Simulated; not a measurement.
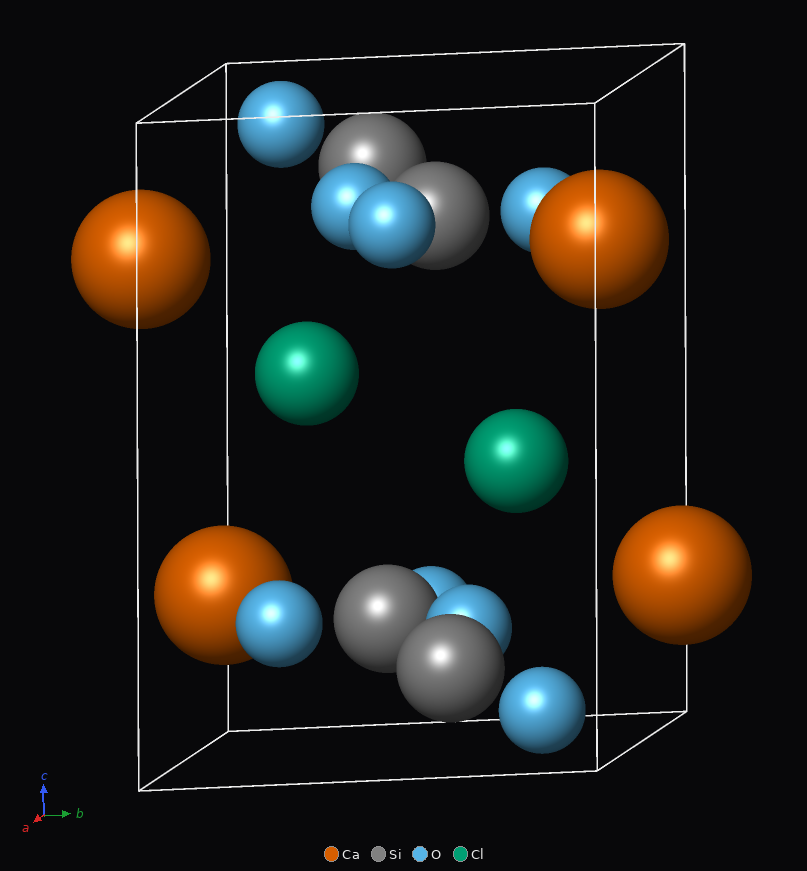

This spheres-only model is shown slightly off an axis. The box is the simulation cell; atoms on or close to its faces, edges and corners are drawn wherever they repeat.

```
CELL_PARAMETERS angstrom
4.44545 0.00000 0.00000
2.13655 6.59442 0.00000
0.11864 1.19040 8.47730
ATOMIC_POSITIONS crystal
Ca 0.21114 0.03249 0.22181
Ca 0.78886 0.96751 0.77819
Si 0.44080 0.43500 0.19490
Si 0.55920 0.56500 0.80510
O 0.83460 0.84830 0.08070
O 0.16540 0.15170 0.91930
O 0.63310 0.23570 0.21060
O 0.36690 0.76430 0.78940
O 0.51920 0.62630 0.18230
O 0.48080 0.37370 0.81770
Si 0.83540 0.64890 0.14970
Si 0.16460 0.35110 0.85030
O 0.09700 0.46240 0.17720
O 0.90300 0.53760 0.82280
Cl 0.85320 0.79730 0.45720
Cl 0.14680 0.20270 0.54280
```

Setup: DFT, PAW plane waves, r2SCAN; plane waves up to 500 eV, Brillouin-zone sampling on a 4×3×2 mesh, Gaussian smearing of 0.077 eV, no spin polarisation. The pressure of the cell is 34 GPa.

### State the Bader charges by element.

Ca +1.71 e; Si +3.03 to +3.23 e; Cl -0.84 e; O -1.90 to -1.68 e.

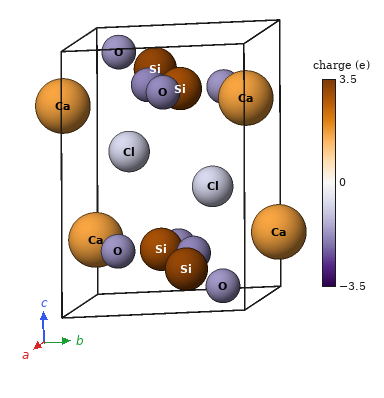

The atoms coloured by those charges.

Shown is a generated cell, made by putting these elements into a known structure type (the compound may or may not exist in this form), as it stood before any relaxation. An electronic-structure calculation with the program was run on it.

At this level of theory the cell isn't at rest (compressed, at 34 GPa and force components up to 13.6 eV/Å), so its distances can differ from those at equilibrium, the more so the softer the solid.

The run behind this (16 atoms in its input) needed 3 min of wall time on one thread (processor not recorded). The program was a development build.
